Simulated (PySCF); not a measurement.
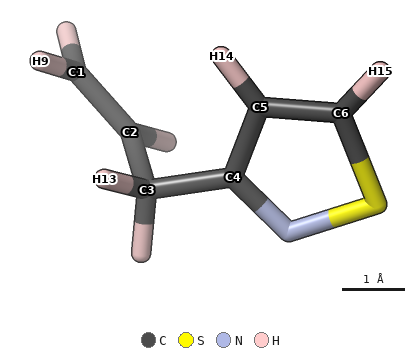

**Figure 1.** The input geometry (stick view, seen at a tilt; atoms are numbered from 1 in the order of the input).

**NMR shielding calculation of C$_{6}$H$_{7}$NS**

System: C$_{6}$H$_{7}$NS, SMILES C=CCc1ccsn1.
Method: GIAO OPBE/pcSseg-1 NMR shielding, non-relativistic, gas phase (PySCF 2.14.0).

The geometry comes from this level: GFN2-xTB. It belongs to a series of runs on one base structure; here: OPBE/pcSseg-1; level_shift 0.1; conv 1e-08. Figures and captions count atoms from 1; the log counts them from 0 in places.

Input:
```
{"job": {"kind": "nmr", "xc": "OPBE", "basis": "pcSseg-1", "pop": false, "scf": {"level_shift": 0.1, "conv": 1e-08}}, "charge": 0, "multiplicity": 1}
C     -2.413374     0.498825    -0.627924
C     -1.591429    -0.462881    -0.253975
C     -0.692301    -0.389147     0.944992
C      0.736151    -0.382430     0.497978
C      1.356541     0.695231    -0.182741
C      2.647526     0.381251    -0.478434
S      2.996839    -1.197860     0.094204
N      1.498810    -1.426672     0.696319
H     -2.505728     1.416881    -0.069782
H     -3.036879     0.409143    -1.501264
H     -1.509443    -1.374956    -0.830122
H     -0.849195    -1.261513     1.582081
H     -0.901320     0.519197     1.514164
H      0.867199     1.619778    -0.425555
H      3.392188     0.963144    -0.981855
```

The first line tells a small driver script what to run in PySCF; the rest is the geometry in Å.

Machine: 1 CPU thread, shared host.

Command:
```bash
OMP_NUM_THREADS=1 python <driver script> task.json out
```

Output:
```
final grid: 127592 points
cycle   1  E = -685.5077730989  dE =  1.102e+00  |g| = 4.216e-01  |ddm| = 3.825e+00
cycle   2  E = -685.4883461607  dE =  1.943e-02  |g| = 5.288e-01  |ddm| = 9.535e-01
cycle   3  E = -685.5540808028  dE = -6.573e-02  |g| = 1.105e-01  |ddm| = 4.600e-01
cycle   4  E = -685.5569380939  dE = -2.857e-03  |g| = 2.926e-02  |ddm| = 1.076e-01
cycle   5  E = -685.5571276619  dE = -1.896e-04  |g| = 1.391e-02  |ddm| = 5.634e-02
cycle   6  E = -685.5571708918  dE = -4.323e-05  |g| = 4.257e-03  |ddm| = 1.442e-02
cycle   7  E = -685.5571751657  dE = -4.274e-06  |g| = 1.397e-03  |ddm| = 4.954e-03
cycle   8  E = -685.5571755657  dE = -4.000e-07  |g| = 3.651e-04  |ddm| = 1.305e-03
cycle   9  E = -685.5571755965  dE = -3.079e-08  |g| = 1.110e-04  |ddm| = 3.969e-04
cycle  10  E = -685.5571755992  dE = -2.696e-09  |g| = 4.150e-05  |ddm| = 1.192e-04
level shift removed, Fock matrix diagonalised once more
converged SCF energy = -685.5571755992

GIAO shielding tensors (ppm)
atom      isotropic    diamagn.    paramagn.     s11        s22        s33       span
  0 C       72.104     253.427    -181.322    -26.199     85.034    157.477    183.677
  1 C       48.524     254.962    -206.438    -66.515     55.497    156.590    223.105
  2 C      143.523     245.555    -102.033    125.138    146.867    158.563     33.425
  3 C       26.570     254.739    -228.168    -34.379      7.055    107.036    141.415
  4 C       65.886     250.897    -185.012     -7.834     54.435    151.056    158.890
  5 C       41.171     260.376    -219.205    -48.196     30.736    140.972    189.168
  6 S      146.901    1057.423    -910.522      3.789    210.878    226.036    222.247
  7 N      -39.758     323.270    -363.028   -259.135    -75.566    215.426    474.561
  8 H       26.094      31.340      -5.246     22.314     26.163     29.805      7.491
  9 H       26.308      29.125      -2.817     23.451     25.557     29.916      6.465
 10 H       25.433      31.555      -6.121     22.075     25.252     28.972      6.897
 11 H       27.530      29.391      -1.860     23.469     27.400     31.722      8.253
 12 H       28.045      31.069      -3.023     25.888     26.684     31.563      5.675
 13 H       24.396      33.632      -9.235     21.334     23.962     27.892      6.558
 14 H       23.338      31.257      -7.919     21.994     22.292     25.729      3.735
```

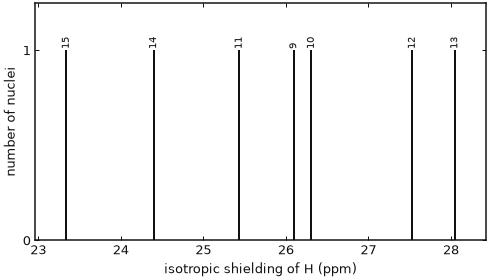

**Figure 2.** Isotropic shieldings of the hydrogen nuclei in this fixed geometry, labelled by atom number; shielding grows to the right, so chemical shift grows to the left. The least shielded is H15 (23.3 ppm), the most shielded H13 (28.0 ppm).

Summary:

- outcome: converged
- total energy: −685.557176 hartree
- HOMO: −6.23 eV
- LUMO: −1.67 eV
- dipole moment: 2.07 D
- isotropic shielding, C: 26.6 to 143.5 ppm
- isotropic shielding, S: 146.9 ppm
- isotropic shielding, N: −39.8 ppm
- isotropic shielding, H: 23.3 to 28.0 ppm
- wall time: 26 s
- peak memory: 0.73 GiB

Remarks:

Settings chosen away from the usual ones: OPBE/pcSseg-1; level_shift 0.1; conv 1e-08.

Hardware: one thread of Arm Neoverse V2. The machine was shared with other jobs.
